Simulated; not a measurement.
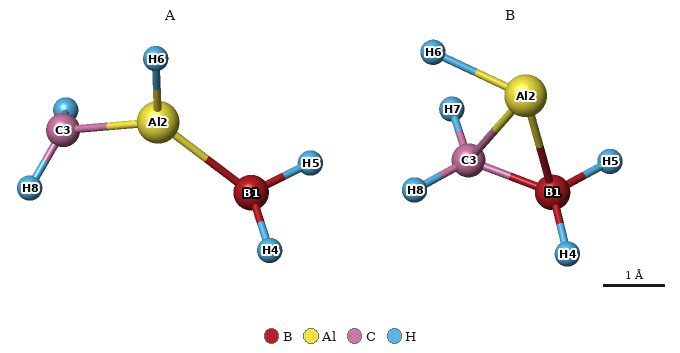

Two geometries of CH5AlB (charge −1), drawn at one scale. One is the start of a relaxation, the other its converged end. The picture is a ball-and-stick view, seen from a free direction.

Theory: RKS PBE/def2-SVP. (no spin polarisation; force threshold 0.015 eV/Å; at most 40 steps)

> Which of the two is the end point?

Structure B is the relaxed one. The run was meant to prepare an end point of a later path (torsion) calculation, from a guessed geometry; whether the relaxed structure still is that end point isn't judged here. The largest move after the best rigid fit is that of C3, 1.19 Å. Largest moves by element: C 1.19 Å, H 1.14 Å, Al 1.02 Å, B 0.73 Å. Near-neighbour distances that change, for instance: B1–C3 3.317 → 1.495 Å, Al2–C3 1.896 → 2.337 Å, B1–Al2 2.013 → 2.387 Å, Al2–H6 1.651 → 1.693 Å. New bonds form: B1–C3 (3.32 → 1.50 Å). Among the angles between lasting bonds that change: B1–Al2–C3 116.1° → 36.9°, C3–Al2–H6 116.8° → 80.7°, Al2–B1–H4 120.0° → 102.2°. The energy falls by 59.1 kcal/mol in 18 geometry steps. Largest force component: 1.5 eV/Å at the start, 0.0046 eV/Å at the end.

Limits of the set-up: the basis has no diffuse functions, which an anion needs.

Cost: the PBE/def2-SVP relaxation behind this (8 atoms in its input) needed 38 s on one thread of Arm Neoverse V1. Launch command: `dft run input.yaml --threads 1 --pin off --max-ram 2048MiB --backend cpu --events-out ev --progress --plain --runs-dir out`. The host was shared, so the time is rough. The program was a development build.
